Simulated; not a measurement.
## Electronic structure of ZrCrAu₂O₃ in real space

The calculation's input:

```
crystal:
  lattice:
    - [3.1032894934, 0.0, 0.0]
    - [-1.5516447467, 2.6875275366, 0.0]
    - [0.0, 0.0, 14.406153974]
  atoms:
    - { symbol: Zr, position: [0.0, 0.0, 0.5] }
    - { symbol: Cr, position: [0.6666666667, 0.3333333333, 0.0], spin: 2.13 }
    - { symbol: Au, position: [0.3333333333, 0.6666666667, 0.2031533218] }
    - { symbol: Au, position: [0.3333333333, 0.6666666667, 0.7968466782] }
    - { symbol: O, position: [0.3333333333, 0.6666666667, 0.5818793965] }
    - { symbol: O, position: [0.3333333333, 0.6666666667, 0.4181206035] }
    - { symbol: O, position: [0.3333333333, 0.6666666667, 0.0] }
basis:
  ecutwfc: 420
kpoints:
  mp_grid: { grid: [12, 12, 2] }
  band_path:
    path:
      - [[0.0, 0.0, 0.0], [0.5, 0.0, 0.0], [0.33333333, 0.33333333, 0.0], [0.0, 0.0, 0.0], [0.0, 0.0, 0.5], [0.5, 0.0, 0.5], [0.33333333, 0.33333333, 0.5], [0.0, 0.0, 0.5]]
      - [[0.5, 0.0, 0.5], [0.5, 0.0, 0.0]]
      - [[0.33333333, 0.33333333, 0.5], [0.33333333, 0.33333333, 0.0]]
    npoints: 14
hamiltonian:
  xc: pbe
scf:
  occupations: { method: gaussian, width: 0.1 }
  n_extra_bands: 17
output:
  forces: true
  stress: true
  eigenvalues: true
  populations: true
  dos: { projected: true, de: 0.02, nscf_kmesh: { grid: [15, 15, 3] } }
  bader: true
  write_density: true
  write_potential: true
  elf: true
  volumetric_format: npy
magnetization:
  spin_polarized: true
```

Run with:

```sh
dft run input.yaml --threads 1 --pin off --max-ram 2560MiB --backend cpu --events-out ev --progress --plain --runs-dir out
```

Below, planes, directions and counts refer to the conventional cell (a = 3.10 Å, b = 3.10 Å, c = 14.41 Å, α = 90.00°, β = 90.00°, γ = 120.00°).

Space group P-6m2; a generated structure, not necessarily the stable one; spin-polarised.

Level of theory: DFT PBE, scalar-relativistic, plane waves, PAW.

In a PAW calculation such maps are meaningful between the atoms, not at the nuclei.

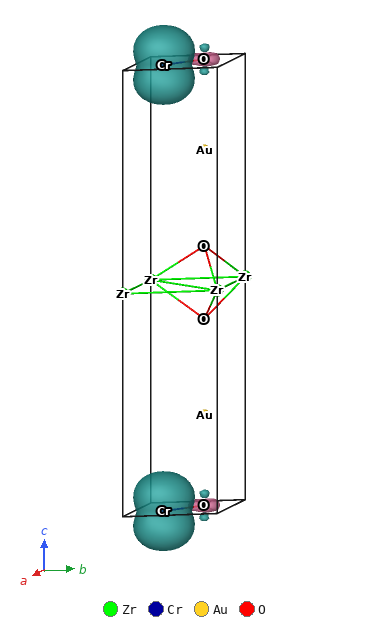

Figure 1. Isosurfaces of the spin density at +0.06 (teal) and −0.06 e/Å³ (pink), seen slightly off an axis. Sticks mark near contacts.

### Where is the spin, and how is it ordered?

The spin density sits on Cr: +1.9 μB in one cell of 7 atoms: parallel moments, as they must be, since the calculation's own cell holds one magnetic site. The cell of the calculation (7 atoms) carries 2.8 μB of net spin moment.

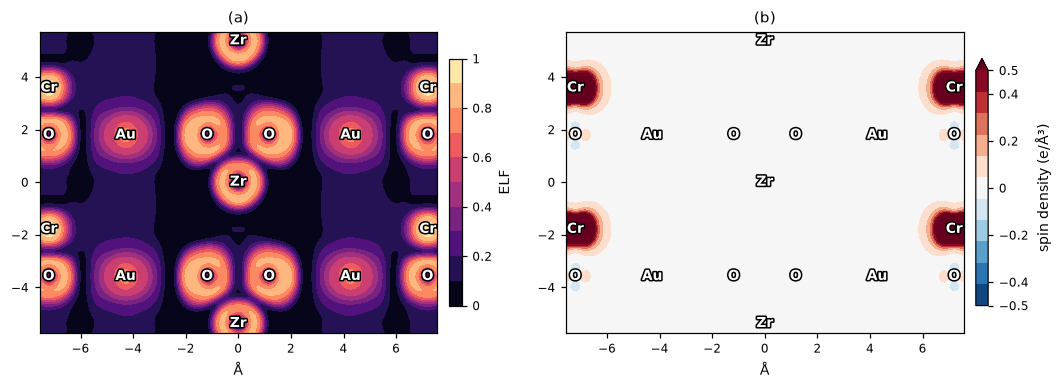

Figure 2. (a) electron localisation function; (b) magnetisation density (up minus down) on the (110) plane of the conventional cell.

### Describe what can be read from this map.

- Atoms in the plane: Zr, Cr, Au and O.
- Cr–O (1.79 Å): the ELF peaks at about 0.80 in the valence shell of O, 0.5 Å from its nucleus, and is about 0.25 at the midpoint; no localised pair shows between them.
- Zr–O (2.15 Å): the ELF peaks at about 0.80 in the valence shell of O, 0.6 Å from its nucleus, and drops to about 0.20 between the two atoms: no localised pair shows between them.
- Au–O (2.93 Å): the ELF is about 0.10 at the midpoint: no shared electron pair shows on this line.
- Au–O (3.10 Å): the ELF is about 0.05 at the midpoint; no shared electron pair shows on this line.
- The features right at Zr, Cr and Au lie inside the PAW spheres, where the map follows smoothed inner orbitals and isn't to be read closely.

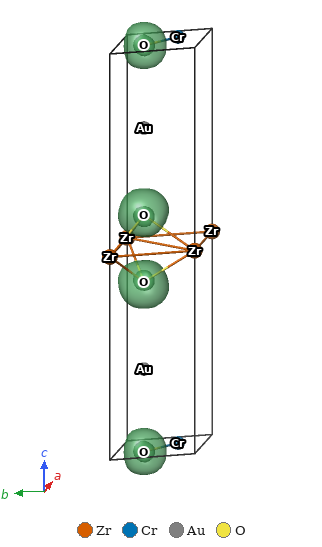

Figure 3. Isosurface of the electron localisation function at 0.7 (green), seen at an oblique angle. Only the valence region is drawn (cores and ρ < 0.01 e/Å³ removed). Sticks mark near contacts.

### Describe the localisation domains.

The surface consists of three regions wrapped around O (the valence shell of each), counted in one cell of 7 atoms. Regions shared between cells count once.

### Metal or insulator at this level of theory?

It is gapless in this calculation (a metal or semimetal); semilocal functionals without U, or without the true magnetic order, often close the gap of such compounds.

### Which way does charge flow, and how much by Bader's partition?

Electrons move from Zr and Cr towards O. Bader charges: Zr +2.32, Cr +1.45, Au −0.08 and O −1.20 e.

The PBE single point behind this (7 atoms in its input) took 5.9 min of wall time on one thread of Arm Neoverse V1, with a peak memory of 1 GiB. The host was shared, and the program was a development build.
